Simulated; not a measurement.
# Dielectric response of LiF (001) films, part 2 of 5

Wanted: ε of rocksalt LiF (001) by finite fields on slabs, and the band edges against the vacuum where run.

Plane-wave DFT, PBEsol, built-in PAW (set soft_1); PAW set soft_1 (the session's first sound run).

So far, gap on the k-mesh (eV): step 2 (relaxation, 6 atoms, units 3) 6.94.

## (3) The relaxed film, single point, 6 atoms, units 3

The film was relaxed beforehand; a single point on the relaxed positions gives its levels and potential.

input.yaml

```yaml
crystal:
  lattice:
    - [2.84964033, 0.0, 0.0]
    - [0.0, 2.84964033, 0.0]
    - [0.0, 0.0, 22.03]
  atoms:
    - { symbol: Li, position: [0.5, 0.5, 0.4115024626] }
    - { symbol: F, position: [0.0, 0.0, 0.4086632232] }
    - { symbol: Li, position: [0.0, 0.0, 0.5000000008] }
    - { symbol: F, position: [0.5, 0.5, 0.4999999987] }
    - { symbol: Li, position: [0.5, 0.5, 0.5884975398] }
    - { symbol: F, position: [0.0, 0.0, 0.5913367749] }
kpoints:
  mp_grid: { grid: [10, 10, 1] }
hamiltonian:
  xc: pbesol
  pseudopotentials: { kind: paw, paw: { folder: soft_1 }, xc_functional: pbe }
scf:
  occupations: { method: fixed }
  convergence: { dr2_threshold: 1.0e-09 }
efield:
  axis: 3
  dipole_correction: true
  ramp_position: 0.97
  ramp_width: 0.06
output:
  eigenvalues: true
  write_potential: true
  write_density: true
  volumetric_format: npy
```

Started as:

```
$ dft run input.yaml --threads 4 --pin off --max-ram 8192MiB --backend cpu --events-out ev --progress --plain --runs-dir out
```

Numbers of over 12 decimals in the logs are rounded to 6 here.

Output:

```text
[...]
Crystal: 6 atoms, lattice volume = 178.894 Å³
Basis set: ecut = 420 eV, 3509 PW (Γ)
Bands: 21, of which v1, the nominal top of the filled ones, is band 15 counted from 1 (14 counted from 0)
Symmetry: 8 space group operations
k-points: 21 of 100
[...]
SCF iter   1: F=—  HF=-3021.547088 eV  |F-HF|=—  |Δ(HF+E_count)|=         —  Δρ=5.59e-2  dr2=6.40e0  ethr=3.10e-3  p=0.000 e·Å  D=8.60e-14 V/Å  ΔV_dip=-0.00 eV  dr2_dipole=5.91e-10  V_vac-E_F(+/−)=15.41/15.41 eV  ⟨swp⟩=5.5  Hψ=2026  notcnv=0  defer=80
[...]
SCF iter  11: F=-3019.311800 eV  HF=-3019.311800 eV  |F-HF|=3.59e-11  |Δ(HF+E_count)|=  6.87e-10  Δρ=1.42e-7  dr2=1.69e-11  ethr=3.33e-12  p=0.000 e·Å  D=8.76e-8 V/Å  ΔV_dip=-0.00 eV  dr2_dipole=3.73e-16  V_vac-E_F(+/−)=7.66/7.66 eV  ⟨swp⟩=10.7  Hψ=2110  notcnv=0
SCF 1 converged in 11 iterations: F = -3019.311800 eV  dr2 = 1.69e-11
[...]
SCF converged after 11 iterations
[...]
Free energy (F): -3019.311800 eV
[...]
Internal energy: -3019.311800 eV  (E = F + TS)
E sigma→0 (E₀):  -3019.311800 eV
Fermi energy:    -5.299105 eV
Dipole field:    D = 0.000000 V/Å  (p = 0.000000 e·Å, saw-weighted, corrected)
Work function:   Φ+ = 7.6628 eV   Φ− = 7.6627 eV
[...]
--- Band table (eV; the first three rows and the last of 21) ---
  k-point 0: bands = [... 11 lower, -5.5881, -5.5881, -5.3830, -5.3830, 1.6438, 1.7091, 2.5499, 3.2390, ... 2 higher]
  k-point 1: bands = [... 11 lower, -5.5614, -5.5369, -5.4919, -5.3715, 1.8303, 1.8787, 2.7362, 3.4165, ... 2 higher]
  k-point 2: bands = [... 11 lower, -5.8047, -5.4996, -5.4907, -5.3443, 2.3705, 2.3790, 3.2902, 3.9430, ... 2 higher]
  k-point 20: bands = [... 11 lower, -6.5966, -6.5155, -5.7610, -5.6500, 9.1652, 9.1815, 9.1878, 9.1878, ... 2 higher]
```

Elapsed: 2.4 s, on 4 threads of Arm Neoverse V2, shared host; peak memory 0.41 GiB; 9 s of CPU time.

This step gave:

```
gap on the k-mesh             : 6.943 eV
dipole along the normal       : 5.94e-8 e·Å
electron affinity, upper face : 0.7199 eV
```

Running mean over 2.015 Å of the planar mean; the ramp of the sawtooth is left out. Electron's electrostatic potential energy less the highest filled level against z:

| z (Å) | electron's electrostatic potential energy less the highest filled level (eV) |
| --- | --- |
| 3 | 7.66 |
| 4 | 7.66 |
| 5 | 7.66 |
| 6 | 7.66 |
| 7 | 7.55 |
| 8 | 4.28 |
| 9 | 0.693 |
| 10 | 0.291 |
| 11 | 0.398 |
| 12 | 0.289 |
| 13 | 0.678 |
| 14 | 4.07 |
| 15 | 7.54 |
| 16 | 7.66 |
| 17 | 7.66 |
| 18 | 7.66 |
| 19 | 7.66 |

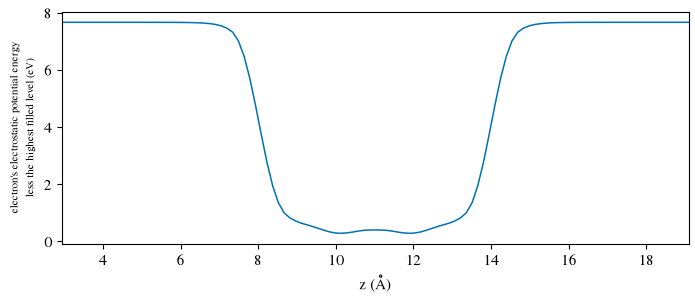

Electron's electrostatic potential energy less the highest filled level against z.

The gap is 6.94 eV, with the valence edge 7.66 eV and the conduction edge 0.72 eV under the upper vacuum level.

## (4) Single point, 6 atoms, units 3, field 0.05 V/Å

A sawtooth potential applies the field, turning back in the middle of the vacuum. With the dipole correction the typed value is the field outside the slab. The induced dipole is small, so the SCF threshold is tight.

Changes to input.yaml since step 3:

```diff
@@ -19,3 +19,3 @@
   occupations: { method: fixed }
-  convergence: { dr2_threshold: 1.0e-09 }
+  convergence: { dr2_threshold: 1.0e-10 }
 efield:
@@ -25,4 +25,4 @@
   ramp_width: 0.06
+  amplitude: 0.05
 output:
-  eigenvalues: true
   write_potential: true
```

Output:

```text
[...]
Crystal: 6 atoms, lattice volume = 178.894 Å³
Basis set: ecut = 420 eV, 3509 PW (Γ)
Bands: 21, of which v1, the nominal top of the filled ones, is band 15 counted from 1 (14 counted from 0)
Symmetry: 8 space group operations
k-points: 21 of 100
[...]
SCF iter   1: F=—  HF=-3021.547459 eV  |F-HF|=—  |Δ(HF+E_count)|=         —  Δρ=5.59e-2  dr2=6.40e0  ethr=3.10e-3  p=0.016 e·Å  D=1.64e-2 V/Å  ΔV_dip=-0.36 eV  dr2_dipole=1.19e-4  V_vac-E_F(+/−)=15.72/15.07 eV  ⟨swp⟩=5.5  Hψ=2027  notcnv=0  defer=80
[...]
SCF iter  11: F=-3019.311994 eV  HF=-3019.311994 eV  |F-HF|=6.50e-11  |Δ(HF+E_count)|=  2.91e-11  Δρ=2.84e-7  dr2=8.88e-11  ethr=1.00e-12  p=0.008 e·Å  D=7.85e-3 V/Å  ΔV_dip=-0.17 eV  dr2_dipole=1.04e-14  V_vac-E_F(+/−)=8.02/7.19 eV  ⟨swp⟩=9.5  Hψ=2397  notcnv=0
SCF 1 converged in 11 iterations: F = -3019.311994 eV  dr2 = 8.88e-11
[...]
SCF converged after 11 iterations
[...]
Free energy (F): -3019.311994 eV
[...]
Internal energy: -3019.311994 eV  (E = F + TS)
E sigma→0 (E₀):  -3019.311994 eV
Fermi energy:    -5.256127 eV
Dipole field:    D = 0.007848 V/Å  (p = 0.007759 e·Å, saw-weighted, corrected)
Work function:   not extracted (applied field tilts the vacuum); planar V_es + V_field profile in the machine report
[...]
--- Band table (eV; the first three rows and the last of 21) ---
  k-point 0: bands = [... 11 lower, -5.5957, -5.5957, -5.3748, -5.3748, 1.5296, 1.8167, 2.4653, 3.3047, ... 2 higher]
  k-point 1: bands = [... 11 lower, -5.5698, -5.5410, -5.4821, -5.3626, 1.7095, 1.9929, 2.6508, 3.4826, ... 2 higher]
  k-point 2: bands = [... 11 lower, -5.8014, -5.5019, -5.4972, -5.3326, 2.2340, 2.5092, 3.2022, 4.0106, ... 2 higher]
  k-point 20: bands = [... 11 lower, -6.5942, -6.5155, -5.7790, -5.6322, 9.0806, 9.1850, 9.1850, 9.2652, ... 2 higher]
```

Wall time 2.5 s (4 threads); peak memory 0.39 GiB; 9.2 s of CPU time.

Numbers from this step:

```
gap on the k-mesh       : 6.786 eV
dipole along the normal : 0.007759 e·Å
```

The dipole is 0.00776 e·Å, and the gap on the mesh 6.786 eV.

## (5) Single point, 6 atoms, units 3, field -0.05 V/Å

Changes to input.yaml since step 4:

```diff
@@ -25,3 +25,3 @@
   ramp_width: 0.06
-  amplitude: 0.05
+  amplitude: -0.05
 output:
```

Output:

```text
[...]
Crystal: 6 atoms, lattice volume = 178.894 Å³
Basis set: ecut = 420 eV, 3509 PW (Γ)
Bands: 21, of which v1, the nominal top of the filled ones, is band 15 counted from 1 (14 counted from 0)
Symmetry: 8 space group operations
k-points: 21 of 100
[...]
k-point 0: bands = [... 11 lower, -5.5957, -5.5957, -5.3748, -5.3748, 1.5296, 1.8167, 2.4653, 3.3047, ... 2 higher]
  k-point 1: bands = [... 11 lower, -5.5698, -5.5410, -5.4821, -5.3626, 1.7095, 1.9929, 2.6508, 3.4826, ... 2 higher]
  k-point 2: bands = [... 11 lower, -5.8014, -5.5019, -5.4972, -5.3326, 2.2340, 2.5092, 3.2022, 4.0106, ... 2 higher]
  k-point 20: bands = [... 11 lower, -6.5942, -6.5155, -5.7790, -5.6322, 9.0806, 9.1850, 9.1850, 9.2652, ... 2 higher]
[key lines of the parts left out:]
SCF converged after 11 iterations
Free energy (F): -3019.311994 eV
Fermi energy:    -5.256125 eV
Dipole field:    D = -0.007848 V/Å  (p = -0.007759 e·Å, saw-weighted, corrected)
```

Wall time 2.4 s (4 threads); peak memory 0.38 GiB.

The dipole is -0.00776 e·Å, and the gap on the mesh 6.786 eV.

## (6) Response with the atoms held, 6 atoms, units 3

This step: plane-wave DFT, PBEsol, built-in PAW (set soft_1); response to a field along the normal, atoms held; PAW set soft_1.

The two fields give this film's response with the atoms held: the electronic part.

Numbers from this step:

| Quantity | Value |
| --- | --- |
| equivalent conductor thickness p/(ε₀AE) | 3.458 Å |
| distance between the outer atoms | 4.024 Å |
| thickness | 6.045 Å |

Local field over the applied field, running mean. From the potentials at -0.05 and 0.05 V/Å; running mean over 2.015 Å, taken twice. The local field over applied field by z:

| z (Å) | local field over applied field |
| --- | --- |
| 5 | 0.999 |
| 6 | 0.985 |
| 7 | 0.897 |
| 8 | 0.688 |
| 9 | 0.506 |
| 10 | 0.467 |
| 11 | 0.475 |
| 12 | 0.467 |
| 13 | 0.503 |
| 14 | 0.681 |
| 15 | 0.893 |
| 16 | 0.984 |
| 17 | 0.999 |

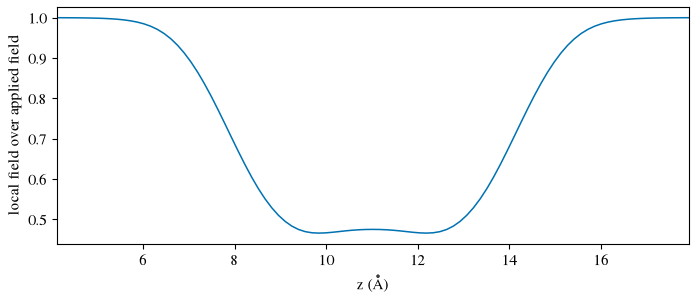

Local field over applied field against z.

The induced electron density oscillates, so the rows of the table below give means over windows of 1 Å about each position, cut where the curve ends. Its maxima inside the range that stand out by 2 % of the span (Å: e/Å³ per V/Å): 8.2: 0.00332, 10.4: 0.00207, 12.5: 0.00246. Its minima: 9.5: -0.00246, 11.6: -0.00207, 13.8: -0.00332.

Electrons, planar mean, per unit field. The induced electron density by z; means over each step:

| z (Å) | induced electron density (e/Å³ per V/Å) |
| --- | --- |
| 5 | 3.8e-6 |
| 6 | 5.0e-5 |
| 7 | 5.0e-4 |
| 8 | 0.00252 |
| 9 | 7.0e-5 |
| 10 | -2.6e-4 |
| 11 | 5.9e-5 |
| 12 | 1.4e-4 |
| 13 | 7.4e-5 |
| 14 | -0.00256 |
| 15 | -5.4e-4 |
| 16 | -5.3e-5 |
| 17 | -4.1e-6 |

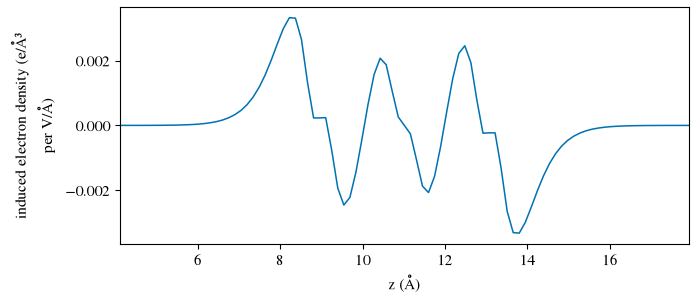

Induced electron density, plotted against z.

By hand: between -0.05 and 0.05 V/Å the dipole changes by 0.01552 e·Å, a slope of 0.1552 e·Å²/V. A perfect conductor of thickness t has p = ε₀AEt, so t = 180.95 × 0.1552 / 8.120 = 3.46 Å (e/ε₀ = 180.95 V·Å, A in Å²).

The induced dipole is that of a conductor 3.46 Å thick.

## (7) Field on, atoms free, 6 atoms, field 0.05 V/Å

This step: plane-wave DFT, PBEsol, built-in PAW (set soft_1); PAW set soft_1.

Now the atoms may follow the field. A weak field makes forces of meV/Å to tens of meV/Å, so the force tolerance is set well below the usual one.

Changes to input.yaml since step 5:

```diff
@@ -25,3 +25,6 @@
   ramp_width: 0.06
-  amplitude: -0.05
+  amplitude: 0.05
+relax:
+  f_tol: 0.0006
+  max_steps: 70
 output:
```

Output:

```text
[...]
Crystal: 6 atoms, lattice volume = 178.894 Å³
Basis set: ecut = 420 eV, 3509 PW (Γ), exchange–correlation on 40×40×300 points (8 copies of the dense FFT grid, shifted against one another)
Bands: 21, of which v1, the nominal top of the filled ones, is band 15 counted from 1 (14 counted from 0)
Symmetry: 8 space group operations
k-points: 21 of 100
[...]
SCF iter   1: F=—  HF=-3021.547326 eV  |F-HF|=—  |Δ(HF+E_count)|=         —  Δρ=5.59e-2  dr2=6.40e0  ethr=3.10e-3  p=0.016 e·Å  D=1.64e-2 V/Å  ΔV_dip=-0.36 eV  dr2_dipole=1.19e-4  V_vac-E_F(+/−)=15.72/15.07 eV  ⟨swp⟩=5.5  Hψ=2027  notcnv=0  defer=80
[...]
SCF iter  11: F=-3019.311976 eV  HF=-3019.311976 eV  |F-HF|=7.28e-11  |Δ(HF+E_count)|=  2.68e-11  Δρ=2.68e-7  dr2=7.92e-11  ethr=1.00e-12  p=0.008 e·Å  D=7.85e-3 V/Å  ΔV_dip=-0.17 eV  dr2_dipole=1.05e-14  V_vac-E_F(+/−)=8.02/7.19 eV  ⟨swp⟩=5.0  Hψ=2228  notcnv=0
SCF 1 converged in 11 iterations: F = -3019.311976 eV  dr2 = 7.92e-11
[...]
relax step   1: F+E_penalty+E_count = -3019.31197572 eV  Δ(F+E_penalty+E_count) = +0.000e0 eV  max|allowed force component| = 2.513e-2 eV/Å  Δτ_max = 0.0000 Å  (11 SCF iters, accepted)
[...]
SCF iter   6: F=-3019.312077 eV  HF=-3019.312077 eV  |F-HF|=3.73e-11  |Δ(HF+E_count)|=   2.22e-9  Δρ=1.47e-7  dr2=1.15e-11  ethr=1.00e-12  p=0.011 e·Å  D=1.09e-2 V/Å  ΔV_dip=-0.24 eV  dr2_dipole=2.54e-13  V_vac-E_F(+/−)=8.00/7.24 eV  ⟨swp⟩=5.1  Hψ=2278  notcnv=0
SCF 2 converged in 6 iterations: F = -3019.312077 eV  dr2 = 1.15e-11
relax step   2: F+E_penalty+E_count = -3019.31207748 eV  Δ(F+E_penalty+E_count) = -1.018e-4 eV  max|allowed force component| = 2.063e-2 eV/Å  Δτ_max = 0.0017 Å  (6 SCF iters, accepted)
SCF iter   1: F=—  HF=-3019.312137 eV  |F-HF|=—  |Δ(HF+E_count)|=         —  Δρ=5.87e-5  dr2=3.63e-5  ethr=6.18e-7  p=0.011 e·Å  D=1.09e-2 V/Å  ΔV_dip=-0.24 eV  dr2_dipole=1.22e-5  V_vac-E_F(+/−)=8.01/7.24 eV  ⟨swp⟩=2.1  Hψ=1014  notcnv=0  defer=84
[...]
SCF iter   6: F=-3019.312115 eV  HF=-3019.312115 eV  |F-HF|=2.55e-11  |Δ(HF+E_count)|=  9.50e-11  Δρ=1.14e-7  dr2=1.06e-11  ethr=1.00e-12  p=0.013 e·Å  D=1.34e-2 V/Å  ΔV_dip=-0.29 eV  dr2_dipole=6.98e-13  V_vac-E_F(+/−)=8.00/7.29 eV  ⟨swp⟩=7.0  Hψ=2023  notcnv=0
SCF 3 converged in 6 iterations: F = -3019.312115 eV  dr2 = 1.06e-11
relax step   3: F+E_penalty+E_count = -3019.31211472 eV  Δ(F+E_penalty+E_count) = -3.724e-5 eV  max|allowed force component| = 2.585e-3 eV/Å  Δτ_max = 0.0013 Å  (6 SCF iters, accepted)
[...]
relax step   4: F+E_penalty+E_count = -3019.31211528 eV  Δ(F+E_penalty+E_count) = -5.597e-7 eV  max|allowed force component| = 6.604e-4 eV/Å  Δτ_max = 0.0003 Å  (5 SCF iters, accepted)
SCF iter   1: F=—  HF=-3019.312115 eV  |F-HF|=—  |Δ(HF+E_count)|=         —  Δρ=5.12e-6  dr2=9.06e-8  ethr=2.04e-9  p=0.013 e·Å  D=1.35e-2 V/Å  ΔV_dip=-0.30 eV  dr2_dipole=7.30e-10  V_vac-E_F(+/−)=8.00/7.29 eV  ⟨swp⟩=2.1  Hψ=1002  notcnv=0  defer=31
[...]
SCF iter   4: F=-3019.312115 eV  HF=-3019.312115 eV  |F-HF|=4.09e-12  |Δ(HF+E_count)|=  2.44e-10  Δρ=1.58e-7  dr2=2.18e-11  ethr=1.00e-12  p=0.013 e·Å  D=1.35e-2 V/Å  ΔV_dip=-0.30 eV  dr2_dipole=4.85e-13  V_vac-E_F(+/−)=8.00/7.29 eV  ⟨swp⟩=6.9  Hψ=2033  notcnv=0
SCF 5 converged in 4 iterations: F = -3019.312115 eV  dr2 = 2.18e-11
relax step   5: F+E_penalty+E_count = -3019.31211538 eV  Δ(F+E_penalty+E_count) = -1.068e-7 eV  max|allowed force component| = 1.614e-4 eV/Å  Δτ_max = 0.0002 Å  (4 SCF iters, accepted)
NSCF: frozen V_eff on 21 k-points
[...]
SCF converged after 4 iterations
[...]
Free energy (F): -3019.312115 eV
[...]
Internal energy: -3019.312115 eV  (E = F + TS)
E sigma→0 (E₀):  -3019.312115 eV
Fermi energy:    -5.296302 eV
Dipole field:    D = 0.013510 V/Å  (p = 0.013356 e·Å, saw-weighted, corrected)
Work function:   not extracted (applied field tilts the vacuum); planar V_es + V_field profile in the machine report
[...]
--- Forces (eV/Å), atoms counted from 1 ---
  atom   1  Li    -0.00000000     0.00000000    -0.00007557
  atom   2  F     -0.00000000     0.00000000     0.00000322
  atom   3  Li     0.00000000     0.00000000    -0.00001431
  atom   4  F      0.00000000     0.00000000     0.00016212
  atom   5  Li    -0.00000000     0.00000000    -0.00007442
  atom   6  F      0.00000000     0.00000000     0.00000310
  max |Σ_I F_I| component: 4.15e-6 eV/Å
--- Band table (eV; the first three rows and the last of 21) ---
  k-point 0: bands = [... 11 lower, -5.5884, -5.5884, -5.3829, -5.3829, 1.5867, 1.7586, 2.5154, 3.2993, ... 2 higher]
  k-point 1: bands = [... 11 lower, -5.5618, -5.5372, -5.4918, -5.3715, 1.7679, 1.9335, 2.7011, 3.4770, ... 2 higher]
  k-point 2: bands = [... 11 lower, -5.8048, -5.4997, -5.4911, -5.3442, 2.2940, 2.4482, 3.2532, 4.0043, ... 2 higher]
  k-point 20: bands = [... 11 lower, -6.5968, -6.5151, -5.7615, -5.6500, 9.1331, 9.1870, 9.1870, 9.2177, ... 2 higher]
--- Relaxed structure (5 steps of the walk, 5 accepted, 0 SCFs on fresh bases) ---
  F+E_penalty+E_count = -3019.31211538 eV   max|allowed force component| = 1.614e-4 eV/Å
  atoms:
    - { symbol: Li, position: [0.5, 0.5, 0.411591] }
    - { symbol: F, position: [0, 0.0, 0.408555] }
    - { symbol: Li, position: [0, 0.0, 0.500079] }
    - { symbol: F, position: [0.5, 0.5, 0.499950] }
    - { symbol: Li, position: [0.5, 0.5, 0.588589] }
    - { symbol: F, position: [0, 0.0, 0.591236] }
```

Wall time 5.9 s (4 threads); peak memory 0.39 GiB.

No atom moved by 0.005 Å in the relaxation.

This step gave:

| Property | Result |
| --- | --- |
| gap on the k-mesh | 6.883 eV |
| dipole along the normal | 0.01336 e·Å |

The relaxation took 5 steps and lowered the energy by 1.4e-4 eV; the largest force on the free atoms ends at 1.6e-4 eV/Å.

The dipole is 0.0134 e·Å, and the gap on the mesh 6.883 eV.

## (8) Relaxing in the field, 6 atoms, field -0.05 V/Å

The opposite sign, again from the field-free geometry; the difference of the two cancels what relaxes without a field.

Changes to input.yaml since step 7:

```diff
@@ -25,3 +25,3 @@
   ramp_width: 0.06
-  amplitude: 0.05
+  amplitude: -0.05
 relax:
```

Output:

```text
[...]
Crystal: 6 atoms, lattice volume = 178.894 Å³
Basis set: ecut = 420 eV, 3509 PW (Γ), exchange–correlation on 40×40×300 points (8 copies of the dense FFT grid, shifted against one another)
Bands: 21, of which v1, the nominal top of the filled ones, is band 15 counted from 1 (14 counted from 0)
Symmetry: 8 space group operations
k-points: 21 of 100
[...]
--- Relaxed structure (5 steps of the walk, 5 accepted, 0 SCFs on fresh bases) ---
  F+E_penalty+E_count = -3019.31211538 eV   max|allowed force component| = 1.614e-4 eV/Å
  atoms:
    - { symbol: Li, position: [0.5, 0.5, 0.411411] }
    - { symbol: F, position: [0, 0.0, 0.408764] }
    - { symbol: Li, position: [0, 0.0, 0.499921] }
    - { symbol: F, position: [0.5, 0.5, 0.500050] }
    - { symbol: Li, position: [0.5, 0.5, 0.588409] }
    - { symbol: F, position: [0, 0.0, 0.591445] }
[key lines of the parts left out:]
SCF converged after 4 iterations
Free energy (F): -3019.312115 eV
Fermi energy:    -5.296302 eV
Dipole field:    D = -0.013510 V/Å  (p = -0.013356 e·Å, saw-weighted, corrected)
```

Elapsed: 5.9 s, on 4 threads; peak memory 0.39 GiB; 22 s of CPU time.

Hardly anything moved in the relaxation; the energy changed by under 0.2 meV an atom.

The relaxation took 5 steps and lowered the energy by 1.4e-4 eV; the largest force on the free atoms ends at 1.6e-4 eV/Å.

The dipole is -0.0134 e·Å, and the gap on the mesh 6.883 eV.

## (9) Response with the atoms relaxed, 6 atoms, units 3

This step: plane-wave DFT, PBEsol, built-in PAW (set soft_1); response to a field along the normal, atoms relaxed; PAW set soft_1.

The two relaxed runs give the static response.

Numbers from this step:

* equivalent conductor thickness p/(ε₀AE): 5.952 Å

Local field over the applied field, running mean. From the potentials at -0.05 and 0.05 V/Å; running mean over 2.015 Å, taken twice. Table of local field over applied field by z:

| z (Å) | local field over applied field |
| --- | --- |
| 5 | 0.999 |
| 6 | 0.983 |
| 7 | 0.802 |
| 8 | 0.469 |
| 9 | 0.205 |
| 10 | 0.0672 |
| 11 | 0.0262 |
| 12 | 0.0686 |
| 13 | 0.198 |
| 14 | 0.456 |
| 15 | 0.795 |
| 16 | 0.981 |
| 17 | 0.999 |

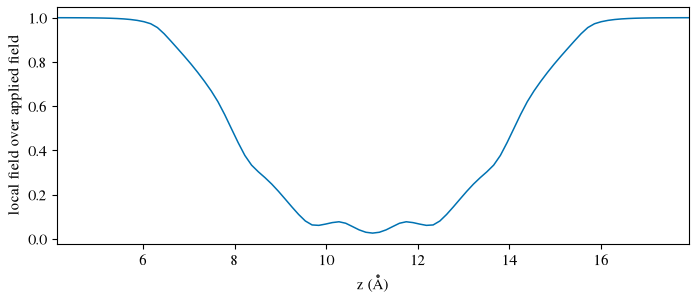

Local field over applied field, plotted against z.

The induced dipole is that of a conductor 5.95 Å thick.

(Part 2 of 5 ends here.)

[Logs are printed without paths, hosts, clocks, repeated set-up lines and the standing remarks that a program may print on its own settings, such as how far it seeks lower states.]

[Hosts, paths, dates, database ids (printed as entryN), source tags and the programs' standing remarks are cut or masked in the printed files.]

[Maps of the electrostatic potential energy from the program leave out the sawtooth potential of an applied field or a dipole correction, so their vacuum need not be flat; planar profiles and work functions include it.]
